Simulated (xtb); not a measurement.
# One shape, several levels: CH3CdI (CdMeI)

Wanted: a comparison of 3 runs (GFN2-xTB, GFN0-xTB, GFN1-xTB) of CH3CdI (CdMeI). 

The calculation is run with xtb 6.7.1.

9 further runs of the same task are left out: 9 set aside as unsound or not needed.

### Step 1. Starting point

CH3CdI has 6 atoms, charge 0, and is taken as a singlet. As SMILES, `[CH3][Cd][I]`. The C2–H4 distance was set to 1.957 Å, away from the relaxed value. At this shape a bond of the SMILES string is far longer than usual.

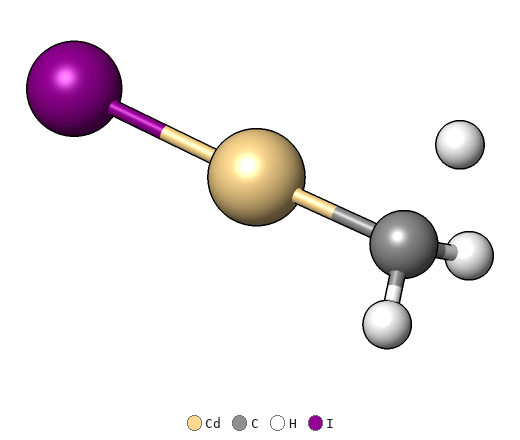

Viewed from a chosen angle; cadmium orange, carbon grey, hydrogen white, iodine purple.

### Step 2. Energy and forces at GFN2-xTB (run 1)

Contents of .CHRG:

```
0
```

Contents of .UHF:

```
0
```

Contents of struc.xyz:

```xyz
6
start
Cd    -0.825346     0.081646    -1.477714
C     -0.812456     0.058856     0.673526
H     -1.255546     0.967306     1.074696
H      1.019380    -0.073750     1.349280
H     -1.375496    -0.788024     1.059456
I     -0.821256     0.048646    -4.180914
```

Run with:

```bash
$ xtb struc.xyz --json --grad -P 1 | tee struc.out
```

Standard output:

```text
* xtb version 6.7.1
[...]
          :  # basis functions                  21          :
[...]
          :  # electrons                        16          :
[...]
          :  Hamiltonian                  GFN2-xTB          :
[...]
          :  net charge                          0          :
          :  unpaired electrons                  0          :
[...]
   *** convergence criteria satisfied after 14 iterations ***
[...]
         ::                     SUMMARY                     ::
         :::::::::::::::::::::::::::::::::::::::::::::::::::::
         :: total energy              -7.975107038344 Eh    ::
         :: gradient norm              0.076860837606 Eh/a0 ::
         :: HOMO-LUMO gap              2.673909169413 eV    ::
         ::.................................................::
         :: SCC energy                -8.017376862661 Eh    ::
         :: -> isotropic ES            0.042450346410 Eh    ::
         :: -> anisotropic ES          0.003688945580 Eh    ::
         :: -> anisotropic XC          0.003370846464 Eh    ::
         :: -> dispersion             -0.003207046029 Eh    ::
         :: repulsion energy           0.042269824316 Eh    ::
         :: add. restraining           0.000000000000 Eh    ::
         :: total charge              -0.000000000000 e     ::
         :::::::::::::::::::::::::::::::::::::::::::::::::::::
[...]
         8        2.0000           -0.3976404             -10.8203 (HOMO)
         9                         -0.2993760              -8.1464 (LUMO)
[...]
          | TOTAL ENERGY               -7.975107038344 Eh   |
          | GRADIENT NORM               0.076860837606 Eh/α |
          | HOMO-LUMO GAP               2.673909169413 eV   |
           -------------------------------------------------
[...]
```

Standard error:

```text
normal termination of xtb
```

It took 0.03 s on 1 thread of Intel Xeon 6975P-C (Granite Rapids), shared host.

### Step 3. Energy and forces at GFN0-xTB (run 2)

Contents of xtb.inp:

```
$chrg 0
$spin 0
$end
```

Contents of in.coord:

```
$coord angs
    -0.8253460     0.0816460    -1.4777140  Cd
    -0.8124560     0.0588560     0.6735260  C
    -1.2555460     0.9673060     1.0746960  H
     1.0193800    -0.0737500     1.3492800  H
    -1.3754960    -0.7880240     1.0594560  H
    -0.8212560     0.0486460    -4.1809140  I
$end
```

Run with:

```bash
$ xtb --gfn 0 --grad --input xtb.inp -- in.coord > run.log
```

Standard output:

```text
* xtb version 6.7.1
[...]
          :  # basis functions                  24          :
[...]
          :  # electrons                        16          :
[...]
 Zeroth order Hamiltonian       ...        0 min,  0.000 sec ( 15.870%)
[...]
         ::                     SUMMARY                     ::
         :::::::::::::::::::::::::::::::::::::::::::::::::::::
         :: total energy              -8.074599424716 Eh    ::
         :: gradient norm              0.067537217849 Eh/a0 ::
         :: HOMO-LUMO gap              2.211626823570 eV    ::
         ::.................................................::
         :: H0 energy                 -8.107277763222 Eh    ::
         :: repulsion energy           0.050245921088 Eh    ::
         :: electrostat energy        -0.016351641438 Eh    ::
         :: -> Gsolv                   0.000000000000 Eh    ::
         ::    -> Gsasa                0.000000000000 Eh    ::
         ::    -> Gshift               0.000000000000 Eh    ::
         :: dispersion energy         -0.001215941145 Eh    ::
         :: short-range corr.          0.000000000000 Eh    ::
         :: add. restraining           0.000000000000 Eh    ::
         :: total charge               0.000000000000 e     ::
         :::::::::::::::::::::::::::::::::::::::::::::::::::::
[...]
         8        2.0000           -0.4244585             -11.5501 (HOMO)
         9                         -0.3431827              -9.3385 (LUMO)
[...]
          | TOTAL ENERGY               -8.074599424716 Eh   |
          | GRADIENT NORM               0.067537217849 Eh/α |
          | HOMO-LUMO GAP               2.211626823570 eV   |
           -------------------------------------------------
[...]
```

Standard error:

```text
normal termination of xtb
```

Run time: 0.029 s. Hardware: 1 thread of Intel Xeon 6975P-C (Granite Rapids), shared host.

### Step 4. Energy and gradient at GFN1-xTB (run 3)

Edit struc.xyz of step 2 so:

```diff
@@ -1,3 +1,3 @@
 6
-start
+CH3CdI
 Cd    -0.825346     0.081646    -1.477714
```

Run with:

```bash
$ xtb struc.xyz --json --grad --gfn 1 | tee out.txt
```

Standard output:

```text
* xtb version 6.7.1
[...]
          :  # basis functions                  24          :
[...]
          :  # electrons                        16          :
[...]
          :  Hamiltonian                  GFN1-xTB          :
[...]
          :  net charge                          0          :
          :  unpaired electrons                  0          :
[...]
   *** convergence criteria satisfied after 15 iterations ***
[...]
         ::                     SUMMARY                     ::
         :::::::::::::::::::::::::::::::::::::::::::::::::::::
         :: total energy              -8.411528809389 Eh    ::
         :: gradient norm              0.090011318169 Eh/a0 ::
         :: HOMO-LUMO gap              2.587701639456 eV    ::
         ::.................................................::
         :: SCC energy                -8.453542157785 Eh    ::
         :: -> electrostatic           0.005157314295 Eh    ::
         :: repulsion energy           0.043888648985 Eh    ::
         :: dispersion energy         -0.001875300589 Eh    ::
         :: halogen bond corr.         0.000000000000 Eh    ::
         :: add. restraining           0.000000000000 Eh    ::
         :: total charge               0.000000000000 e     ::
         :::::::::::::::::::::::::::::::::::::::::::::::::::::
[...]
         8        2.0000           -0.3859061             -10.5010 (HOMO)
         9                         -0.2908098              -7.9133 (LUMO)
[...]
          | TOTAL ENERGY               -8.411528809389 Eh   |
          | GRADIENT NORM               0.090011318169 Eh/α |
          | HOMO-LUMO GAP               2.587701639456 eV   |
           -------------------------------------------------
[...]
```

Standard error:

```text
normal termination of xtb
```

It took 0.026 s on 1 thread of Intel Xeon 6975P-C (Granite Rapids), shared host.

### Step 5. All runs side by side

```
run     level  energy (Eh)  dipole moment (D)  HOMO energy (eV)  LUMO energy (eV)  wall time
  1  GFN2-xTB    -7.975107               5.80            -10.82             -8.15     0.03 s
  2  GFN0-xTB    -8.074599               4.37            -11.55             -9.34    0.029 s
  3  GFN1-xTB    -8.411529               1.35            -10.50             -7.91    0.026 s
```

### Step 6. Results

| quantity | value |
| --- | --- |
| run 3: total energy | -8.41153 Eh |
| run 3: dipole moment | 1.35 D |
| run 3: HOMO energy | -10.50 eV |
| run 3: LUMO energy | -7.91 eV |
| run 3: HOMO–LUMO gap | 2.59 eV |
| run 3: dispersion energy | -4.92 kJ/mol |
| run 3: largest force on an atom | 3.781 eV/Å |

**Reading.** The dipole moment (its size) runs from 1.35 D (GFN1-xTB) to 5.80 D (GFN2-xTB). The HOMO–LUMO gap runs from 2.21 eV (GFN0-xTB) to 2.67 eV (GFN2-xTB). Force-field and semi-empirical energies have zeros of their own, so their totals don't compare. All runs together took 0.085 s, the longest 0.03 s.
